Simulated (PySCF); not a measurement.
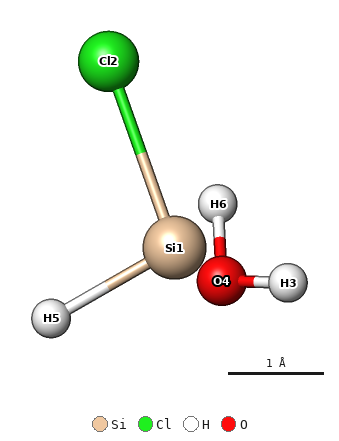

*The input geometry (ball-and-stick view, seen at a tilt; atoms are numbered from 1 in the order of the input).*

Run report: SiH₃ClO, geometry relaxation

- system: SiH₃ClO
- method: RKS PBE0-D4/def2-TZVP, density fitting (PySCF 2.14.0)

The geometry is a transition state displaced along its imaginary mode. The reaction was set up to form Si1–H3 and Si1–O4 and to break H3–O4 (atoms counted from 1 in the order of the input); sticks are drawn by distance alone.

### What the program printed
```
relax step 1: E = -22487.508570 eV, largest force component 8.6268 eV/A
relax step 2: E = -22488.140657 eV, largest force component 1.2184 eV/A
relax step 3: E = -22488.192501 eV, largest force component 1.6488 eV/A
relax step 4: E = -22488.273528 eV, largest force component 0.6753 eV/A
relax step 5: E = -22488.315057 eV, largest force component 1.4800 eV/A
relax step 6: E = -22488.345548 eV, largest force component 0.8903 eV/A
relax step 7: E = -22488.343894 eV, largest force component 1.3425 eV/A
relax step 8: E = -22488.408956 eV, largest force component 0.4208 eV/A
relax step 9: E = -22488.401661 eV, largest force component 0.5686 eV/A
relax step 10: E = -22488.420585 eV, largest force component 0.1673 eV/A
relax step 11: E = -22488.400483 eV, largest force component 0.6199 eV/A
relax step 12: E = -22488.421867 eV, largest force component 0.3004 eV/A
relax step 13: E = -22488.421193 eV, largest force component 0.5600 eV/A
relax step 14: E = -22488.427010 eV, largest force component 0.2326 eV/A
relax step 15: E = -22488.429018 eV, largest force component 0.0838 eV/A
relax step 16: E = -22488.429971 eV, largest force component 0.0825 eV/A
relax step 17: E = -22488.432109 eV, largest force component 0.1530 eV/A
relax step 18: E = -22488.435201 eV, largest force component 0.0922 eV/A
relax step 19: E = -22488.437408 eV, largest force component 0.2416 eV/A
relax step 20: E = -22488.438627 eV, largest force component 0.1739 eV/A
relax step 21: E = -22488.439649 eV, largest force component 0.0695 eV/A
relax step 22: E = -22488.439669 eV, largest force component 0.0444 eV/A
relax step 23: E = -22488.440014 eV, largest force component 0.0223 eV/A
relax step 24: E = -22488.440100 eV, largest force component 0.0204 eV/A
relax step 25: E = -22488.440164 eV, largest force component 0.0192 eV/A
relax step 26: E = -22488.440179 eV, largest force component 0.0066 eV/A
```

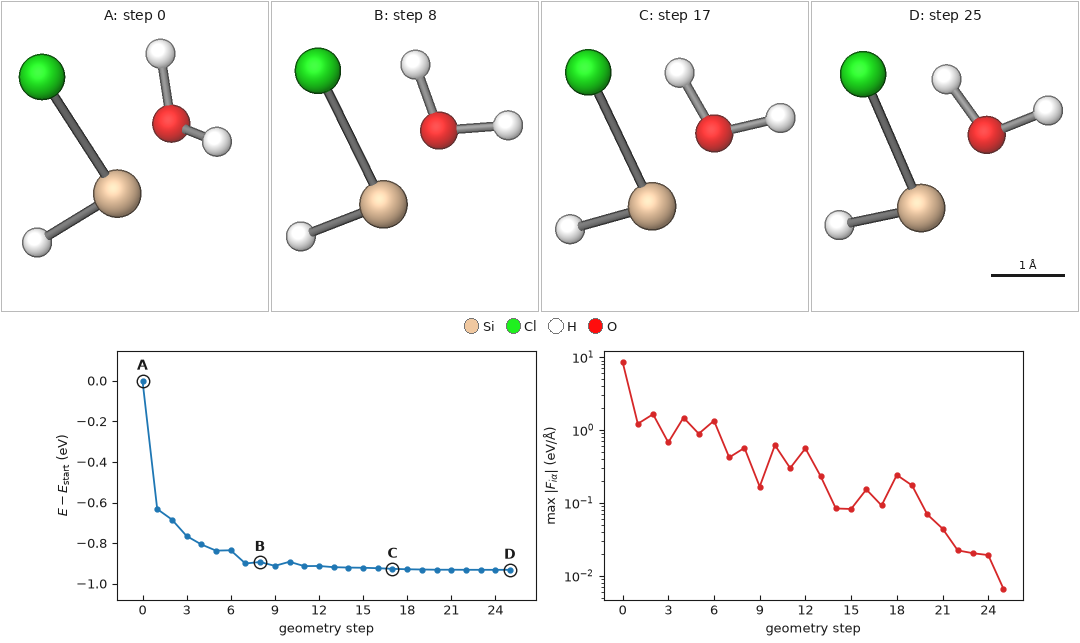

*Frames of the relaxation (ball-and-stick view, seen at a tilt) above the curves, on which the letters mark them (the first geometry is step 0 here and step 1 in the log).*

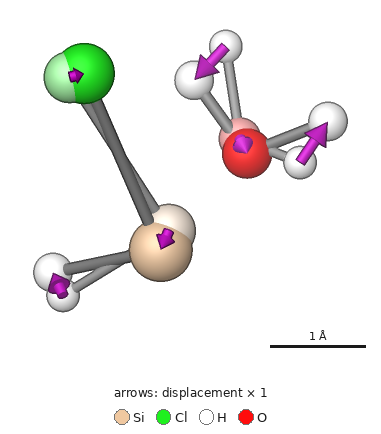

*Start (faint) and end (solid) with the displacements as pink arrows, at true length (ball-and-stick view, seen at a tilt). The two geometries are laid on each other by the best rigid fit.*

H3 moves most after the best rigid fit: 0.52 Å. Largest moves by element: H 0.52 Å, O 0.25 Å, Si 0.23 Å, Cl 0.16 Å. Among the contacts that change: H3–O4 0.856 → 0.965 Å, Si1–Cl2 2.093 → 2.152 Å, Si1–H5 1.499 → 1.522 Å, O4–H6 0.983 → 0.968 Å. Among the angles that change: H3–O4–H6 112.8° → 106.7°, Cl2–Si1–H5 100.0° → 94.3°. The energy falls by 0.932 eV in 25 geometry steps. The largest force component goes from 8.6 to 0.0066 eV/Å. (Atoms are counted from 1 in the order of the input.)

```
Total energy -22488.440179 eV, <S^2> 0.0000
```

### Trajectory as extended XYZ (Å, eV, eV/Å), 17 of the 26 frames kept, from step=1 to step=26
```
6
Properties=species:S:1:pos:R:3:forces:R:3 step=1 energy=-22487.50857
Si   -0.5092    0.6653    0.6397   -0.6804   0.8915   0.5713
Cl    0.4741    1.9148   -0.7212    0.0910   0.0681  -0.3291
H     0.5349   -0.9453    0.8033    3.5705   0.4891   7.9903
O     0.2937   -1.1174   -0.0001   -2.3670  -1.4340  -8.6268
H    -1.8160    0.4823   -0.0722   -0.1045  -0.0162  -0.3559
H     1.0223   -0.9998   -0.6494   -0.5096   0.0014   0.7501
6
Properties=species:S:1:pos:R:3:forces:R:3 step=3 energy=-22488.19250
Si   -0.5483    0.7497    0.7554    0.1731  -0.0086  -0.1574
Cl    0.3973    1.8748   -0.7840   -0.0749  -0.0062   0.0524
H     0.7788   -1.1193    0.8259   -0.1146  -0.3010  -1.6488
O     0.3183   -1.1248   -0.0618   -0.1823   0.2378   1.6372
H    -1.8745    0.5620    0.0530   -0.0155  -0.0699  -0.1727
H     0.9280   -0.9424   -0.7881    0.2143   0.1479   0.2893
6
Properties=species:S:1:pos:R:3:forces:R:3 step=4 energy=-22488.27353
Si   -0.6176    0.7759    0.6471   -0.2392  -0.0706  -0.1192
Cl    0.3567    1.8872   -0.8714    0.0743  -0.0352  -0.0529
H     0.7659   -1.0665    0.9450    0.1791  -0.3466  -0.5411
O     0.3436   -1.1181    0.0674   -0.3057   0.3998   0.6753
H    -1.8561    0.4441   -0.1831    0.1510  -0.0305   0.0329
H     1.0068   -0.9225   -0.6045    0.1405   0.0830   0.0049
6
Properties=species:S:1:pos:R:3:forces:R:3 step=6 energy=-22488.34555
Si   -0.8276    0.7842    0.4868   -0.1179  -0.1583  -0.8903
Cl    0.4933    1.6745   -0.9962   -0.1840  -0.0450   0.2603
H     0.7618   -1.0063    1.1472    0.0677  -0.1997   0.2507
O     0.3540   -0.9875    0.2771    0.1403   0.2910  -0.1323
H    -1.8635    0.2839   -0.5876    0.5317   0.1052   0.5056
H     1.0819   -0.7478   -0.3284   -0.4381   0.0069   0.0060
6
Properties=species:S:1:pos:R:3:forces:R:3 step=7 energy=-22488.34389
Si   -0.7456    0.8003    0.4324   -0.1668   0.2668   0.8154
Cl    0.4701    1.7209   -1.0423    0.1851  -0.0379  -0.2430
H     0.7796   -1.0571    1.1882    0.0383   0.1568  -0.9363
O     0.3392   -0.9416    0.3224   -1.1254  -0.2059   1.3425
H    -1.7784    0.2581   -0.5087   -0.0670  -0.2337  -0.3375
H     0.9343   -0.7793   -0.3940    1.1355   0.0540  -0.6414
6
Properties=species:S:1:pos:R:3:forces:R:3 step=9 energy=-22488.40166
Si   -0.8039    0.7992    0.4808   -0.1282  -0.0610  -0.0920
Cl    0.5365    1.6557   -0.9558    0.0580   0.2094  -0.1295
H     0.7762   -1.0227    1.1207   -0.2845  -0.0460  -0.2770
O     0.2896   -0.9119    0.2852    0.5283  -0.2602   0.5686
H    -1.7784    0.2359   -0.5526    0.1048   0.0608   0.0442
H     0.9782   -0.7535   -0.3836   -0.2789   0.0973  -0.1145
6
Properties=species:S:1:pos:R:3:forces:R:3 step=10 energy=-22488.42058
Si   -0.7986    0.8320    0.4313    0.1069   0.1077   0.0785
Cl    0.5416    1.6220   -1.0643   -0.0302  -0.0017   0.0307
H     0.7834   -1.0014    1.1821    0.0821  -0.0242   0.1386
O     0.2936   -0.9235    0.3586   -0.0283   0.0268  -0.1673
H    -1.7707    0.2469   -0.5694    0.0025  -0.1060  -0.1003
H     0.9469   -0.7720   -0.3455   -0.1331  -0.0026   0.0195
6
Properties=species:S:1:pos:R:3:forces:R:3 step=12 energy=-22488.42187
Si   -0.7801    0.8576    0.4204   -0.2326  -0.0693  -0.1386
Cl    0.5530    1.6482   -1.0752    0.0433  -0.0484   0.0412
H     0.7746   -1.0175    1.2057   -0.0762   0.0639  -0.3004
O     0.2678   -0.9124    0.3856    0.0738  -0.0084   0.2926
H    -1.7142    0.2045   -0.6060    0.1052   0.1125   0.1425
H     0.8934   -0.7759   -0.3412    0.0865  -0.0505  -0.0374
6
Properties=species:S:1:pos:R:3:forces:R:3 step=13 energy=-22488.42119
Si   -0.8179    0.8399    0.4191    0.0166  -0.0435   0.1427
Cl    0.5134    1.6180   -1.0706    0.0634   0.0825  -0.0950
H     0.8111   -0.9767    1.1877    0.2391  -0.0170   0.3416
O     0.3071   -0.9065    0.3782   -0.0666   0.0695  -0.5600
H    -1.7626    0.1949   -0.5760    0.0132  -0.0558  -0.0675
H     0.9430   -0.7669   -0.3503   -0.2656  -0.0359   0.2381
6
Properties=species:S:1:pos:R:3:forces:R:3 step=15 energy=-22488.42902
Si   -0.7883    0.8632    0.4157   -0.0139   0.0050  -0.0183
Cl    0.5970    1.6227   -1.0532    0.0005  -0.0088   0.0309
H     0.7675   -1.0104    1.1974   -0.0024   0.0295  -0.0608
O     0.2520   -0.9127    0.3873    0.0317  -0.0238   0.0838
H    -1.7103    0.2336   -0.6149   -0.0018   0.0125  -0.0127
H     0.8791   -0.8008   -0.3444   -0.0139  -0.0147  -0.0230
6
Properties=species:S:1:pos:R:3:forces:R:3 step=17 energy=-22488.43211
Si   -0.7735    0.8916    0.3988    0.0709   0.0335  -0.0511
Cl    0.6969    1.6217   -1.0095   -0.0473  -0.0509   0.0903
H     0.7307   -1.0257    1.2081   -0.0391   0.0471  -0.0660
O     0.1976   -0.9255    0.4090    0.1530  -0.0163  -0.0314
H    -1.6613    0.2972   -0.6792   -0.0244  -0.0074  -0.0207
H     0.8146   -0.8789   -0.3413   -0.1129  -0.0064   0.0790
6
Properties=species:S:1:pos:R:3:forces:R:3 step=18 energy=-22488.43520
Si   -0.7724    0.8998    0.3943    0.0534   0.0039  -0.0898
Cl    0.7609    1.6304   -0.9436   -0.0531  -0.0476   0.0831
H     0.7135   -1.0310    1.2019    0.0120   0.0339   0.0126
O     0.1666   -0.9376    0.4136    0.0520   0.0033  -0.0922
H    -1.6289    0.3356   -0.7307    0.0144   0.0053   0.0286
H     0.7678   -0.9216   -0.3491   -0.0789   0.0011   0.0579
6
Properties=species:S:1:pos:R:3:forces:R:3 step=20 energy=-22488.43863
Si   -0.7769    0.8877    0.4129   -0.0128   0.0082  -0.0402
Cl    0.8550    1.6516   -0.7752   -0.0508  -0.0196   0.0146
H     0.7164   -1.0254    1.1457    0.0199  -0.0093  -0.0111
O     0.1193   -0.9602    0.3911   -0.1402   0.0123   0.1739
H    -1.5807    0.3889   -0.7834    0.0537   0.0278   0.0254
H     0.6672   -0.9590   -0.4033    0.1300  -0.0195  -0.1627
6
Properties=species:S:1:pos:R:3:forces:R:3 step=21 energy=-22488.43965
Si   -0.7705    0.8995    0.4081   -0.0012  -0.0046  -0.0446
Cl    0.8626    1.6505   -0.7825   -0.0277  -0.0165   0.0184
H     0.7148   -1.0217    1.1516   -0.0199  -0.0027  -0.0407
O     0.1091   -0.9600    0.4023    0.0689   0.0095  -0.0281
H    -1.5690    0.4012   -0.7905    0.0286   0.0140   0.0256
H     0.6534   -0.9891   -0.4009   -0.0488   0.0004   0.0695
6
Properties=species:S:1:pos:R:3:forces:R:3 step=23 energy=-22488.44001
Si   -0.7745    0.8993    0.4069   -0.0074  -0.0011  -0.0055
Cl    0.8678    1.6511   -0.7650    0.0017   0.0043  -0.0010
H     0.7199   -1.0150    1.1456   -0.0100  -0.0053  -0.0176
O     0.1040   -0.9598    0.4046    0.0223   0.0066   0.0014
H    -1.5591    0.4048   -0.7999    0.0068  -0.0009   0.0054
H     0.6371   -0.9958   -0.4040   -0.0134  -0.0036   0.0172
6
Properties=species:S:1:pos:R:3:forces:R:3 step=24 energy=-22488.44010
Si   -0.7756    0.9011    0.4051   -0.0025   0.0009  -0.0130
Cl    0.8775    1.6554   -0.7510   -0.0073  -0.0028   0.0042
H     0.7176   -1.0148    1.1432   -0.0038  -0.0054  -0.0028
O     0.0977   -0.9605    0.4058    0.0204   0.0068  -0.0134
H    -1.5507    0.4094   -0.8095    0.0095   0.0019   0.0085
H     0.6264   -1.0050   -0.4053   -0.0164  -0.0013   0.0165
6
Properties=species:S:1:pos:R:3:forces:R:3 step=26 energy=-22488.44018
Si   -0.7793    0.9030    0.4016   -0.0041  -0.0021  -0.0024
Cl    0.8818    1.6626   -0.7371    0.0012  -0.0001  -0.0006
H     0.7183   -1.0138    1.1413    0.0006  -0.0002   0.0066
O     0.0931   -0.9589    0.4087    0.0012   0.0019  -0.0027
H    -1.5400    0.4088   -0.8206    0.0020   0.0017   0.0035
H     0.6140   -1.0143   -0.4059   -0.0011  -0.0012  -0.0045
```

This output came from the following input.

### Input file
```python
import json, numpy as np
from pyscf import gto, scf, dft, mp, cc
EV, BOHR = 27.211386245988, 0.529177210903
mol = gto.M(atom="""
Si -0.509169 0.665291 0.639701
Cl 0.474133 1.914836 -0.721179
H 0.534913 -0.945338 0.803324
O 0.293734 -1.117382 -0.000127
H -1.815952 0.482346 -0.072200
H 1.022342 -0.999753 -0.649418
""", basis="def2-tzvp", charge=0, spin=0, max_memory=7225, verbose=0)
def mean_field(mol, dm=None):
    mf = dft.RKS(mol, xc="pbe0").density_fit()
    mf.conv_tol = 1e-9; mf.grids.level = 4
    mf.kernel(dm0=dm)
    if not mf.converged: mf = mf.newton().run(mf.mo_coeff, mf.mo_occ)
    assert mf.converged
    return mf
def d4(mol):
    from pyscf.dispersion.dftd4 import DFTD4Dispersion
    real = gto.M(atom=[(mol.atom_pure_symbol(i), mol.atom_coord(i)) for i in range(6)], unit='B', charge=mol.charge, spin=None, basis='def2-svp', verbose=0)
    r = DFTD4Dispersion(real, xc="pbe0", atm=True).get_dispersion(grad=True); return r["energy"], r["gradient"]
def energy_and_gradient(mol, dm=None):
    mf = mean_field(mol, dm); e, g = d4(mol)
    return mf, (mf.e_tot + e) * EV, (mf.nuc_grad_method().kernel()[:6] + g) * EV / BOHR
out = {}
# rational-function steps on a BFGS-updated Hessian; the first Hessian (eV/A^2) comes from GFN2-xTB
H = np.load("h0.npy"); x = mol.atom_coords(unit="A").ravel(); dm = old = None; trust = 0.2; steps = []
for it in range(90):
    mol.set_geom_(x.reshape(-1, 3), unit="A"); mf, e, g = energy_and_gradient(mol, dm); g = g.ravel(); dm = mf.make_rdm1()
    print(f"relax step {it + 1}: E = {e:.6f} eV, largest force component {abs(g).max():.4f} eV/A", flush=True); steps.append([e, x.reshape(-1, 3).tolist(), (-g).reshape(-1, 3).tolist()])
    if abs(g).max() < 0.008: out['converged'] = True; break
    if old is not None:
        s, z = x - old[0], g - old[1]
        if s @ z > 1e-8: H = H + np.outer(z, z) / (s @ z) - np.outer(H @ s, H @ s) / (s @ H @ s)
        trust = max(0.03, trust / 2) if e > old[2] + 1e-4 else min(0.35, trust * 1.3)
    w, V = np.linalg.eigh(H); w = np.maximum(abs(w), 0.08); f = V.T @ g; M = np.diag(np.append(w, 0.0)); M[-1, :-1] = M[:-1, -1] = f
    dx = V @ (-f / (w - np.linalg.eigvalsh(M)[0])); big = np.linalg.norm(dx.reshape(-1, 3), axis=1).max(); dx *= min(1, trust / big)
    old = (x, g, e); x = x + dx
out.update(energy=e, forces=steps[-1][2], positions=steps[-1][1], steps=steps)
out['s2'] = mf.spin_square()[0]; out['nelec'] = mol.nelec
print(f"Total energy {out['energy']:.6f} eV, <S^2> {out['s2']:.4f}")
json.dump(out, open("out.json", "w"), default=float)
```

Launched with:
```bash
OMP_NUM_THREADS=4 python run.py
```

### Results in brief

- outcome: converged
- total energy: −22488.4402 eV
- largest force (length of the vector) at the end: 0.007 eV/Å
- hardware: 4 threads of Intel Xeon @ 2.50GHz, 11 GiB of memory available, shared host
- wall time: 2.4 min (CPU time 7.9 min)
- peak memory: 1.2 GiB
